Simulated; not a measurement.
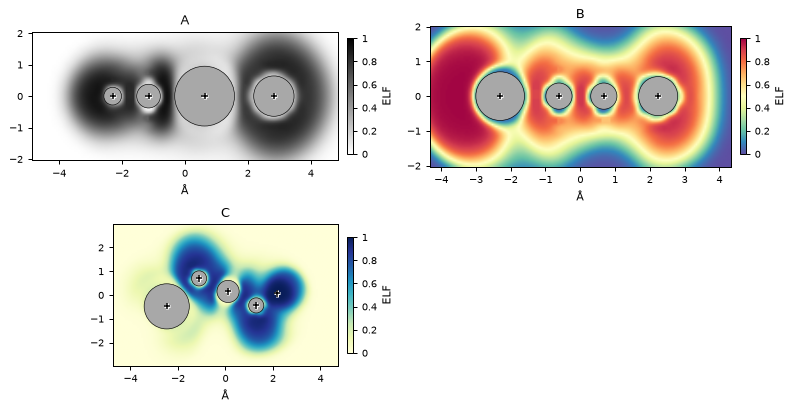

The ELF of 3 systems, each on a plane through atoms (crosses mark nuclei in the plane; grey discs cover the cores).

Theory: isolated molecule in a Gaussian basis; Kohn-Sham density functional theory, functional PBE0.

System 1: C2SSi (SMILES [Si]=C=C=S), a plane that holds the molecular axis. Geometry: PBE0-D3(BJ)/def2-SVP.

```xyz
4

C     0.0000    0.0000   -0.6130
C     0.0000    0.0000    0.6769
S     0.0000    0.0000    2.2393
Si    0.0000    0.0000   -2.3033
```

System 2: BCuHN2 (SMILES [NH]/B=[N]/[Cu]) (doublet), the molecular plane. Geometry: PBE0-D3(BJ)/def2-SVP.

```xyz
5

B    -2.8959    1.8875    1.0936
Cu   -0.4122    2.1880    1.9877
N    -3.6881    0.9482    0.6008
N    -2.0583    2.8001    1.5950
H    -4.6506    1.1101    0.3233
```

System 3: CBrCuO, a plane that holds the molecular axis. Geometry: r2SCAN-D4/def2-SVP.

```xyz
4

C     0.0000    0.0000   -1.1564
Br    0.0000    0.0000    2.8268
Cu    0.0000    0.0000    0.6254
O     0.0000    0.0000   -2.2958
```

> Which map belongs to which system?

Panel A is system 3, CBrCuO: the plane holds C, Br, Cu and O. C–O (1.14 Å): the ELF peaks at about 0.85 between the atoms (a multiple bond). Panel B is system 1, C2SSi: the plane holds C, S and Si. C–C (1.29 Å): the ELF peaks at about 0.90 between the atoms: a short, multiple covalent bond. Panel C is system 2, BCuHN2: the plane holds B, Cu, N and H. B–N (1.32 Å): the ELF peaks at about 0.90 between the atoms, as expected for a short, strongly polar bond.

Cost: 3 timed runs behind this (inputs of 4 to 5 atoms) took 6.3 to 17 s of wall time each, on 1 to 2 threads of Arm Neoverse V1 or Arm Neoverse V2. Launch command of the longest: `dft run input.yaml --threads 1 --pin off --max-ram 2610MiB --events-out events.jsonl --progress --plain --runs-dir runs`. The hosts were shared with other jobs. The program was a development build.
